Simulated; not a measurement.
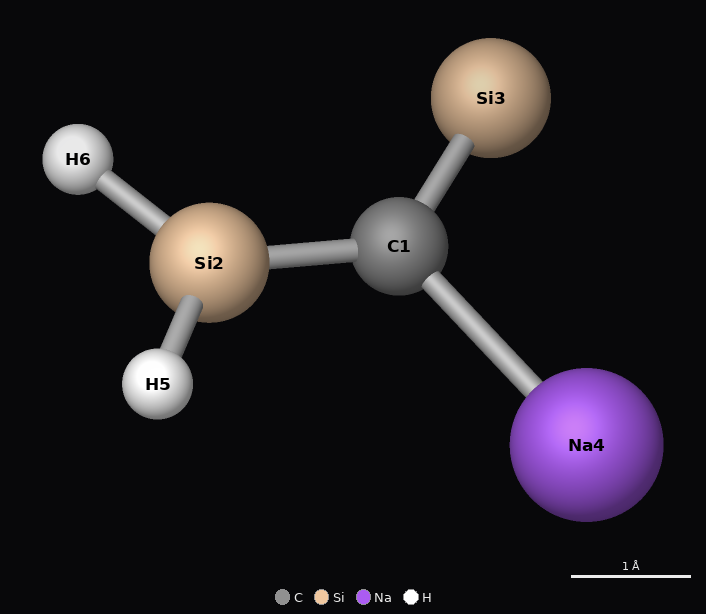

Numbered structure. State: charge +1, singlet. The computed structure is the end point of a PBE0-D4/def2-TZVP optimisation. No frequency run is at hand to confirm it as a minimum.

Give the bond lengths.

| bond | length (Å) |
| --- | --- |
| C1–Si2 | 1.710 |
| C1–Si3 | 1.696 |
| C1–Na4 | 2.416 |
| Si2–H5 | 1.482 |
| Si2–H6 | 1.478 |

The PBE0-D4/def2-TZVP run behind this (6 atoms in its input) took 35 s (wall time) on 2 threads of Arm Neoverse V1. The host was shared, so the time is rough. The program was a development build.
